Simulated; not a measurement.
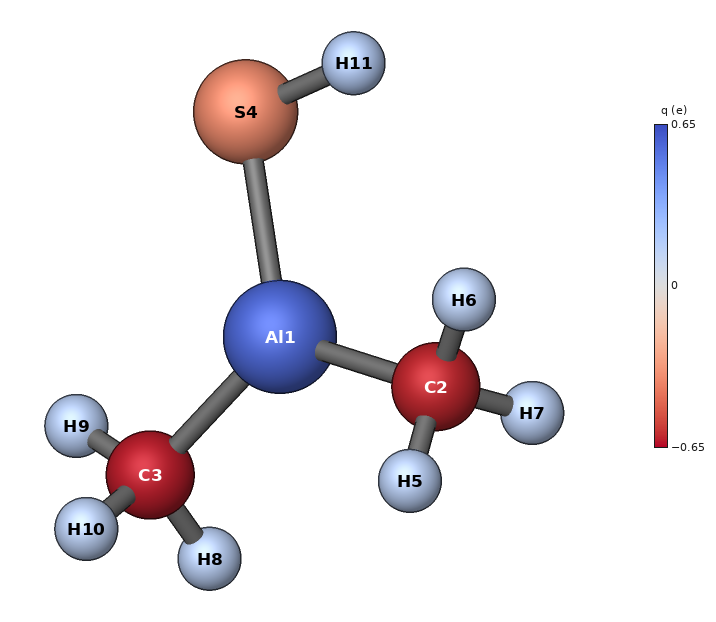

Atoms are coloured by their Mulliken charges. The computed structure is the end point of a PBE0-D4/def2-TZVP optimisation. Properties computed with RKS PBE0-D4/def2-TZVP.

Question: Which atom carries the highest charge (most positive or least negative)?

Answer: Al1 (0.56 e).

Question: And the lowest?

Answer: C3 (−0.62 e).

Give the Mulliken charges atom by atom.

```tsv
atom	value (e)
Al1	0.56
C2	−0.61
C3	−0.62
S4	−0.36
H5	0.15
H6	0.14
H7	0.14
H8	0.14
H9	0.15
H10	0.14
H11	0.16
```

Mulliken values depend strongly on the basis set and can even reverse the polarity of a bond.

The PBE0-D4/def2-TZVP vibrational analysis behind this (11 atoms in its input) took 69 s of wall time on 8 threads of Arm Neoverse V1. The host was shared, and the program was a development build.
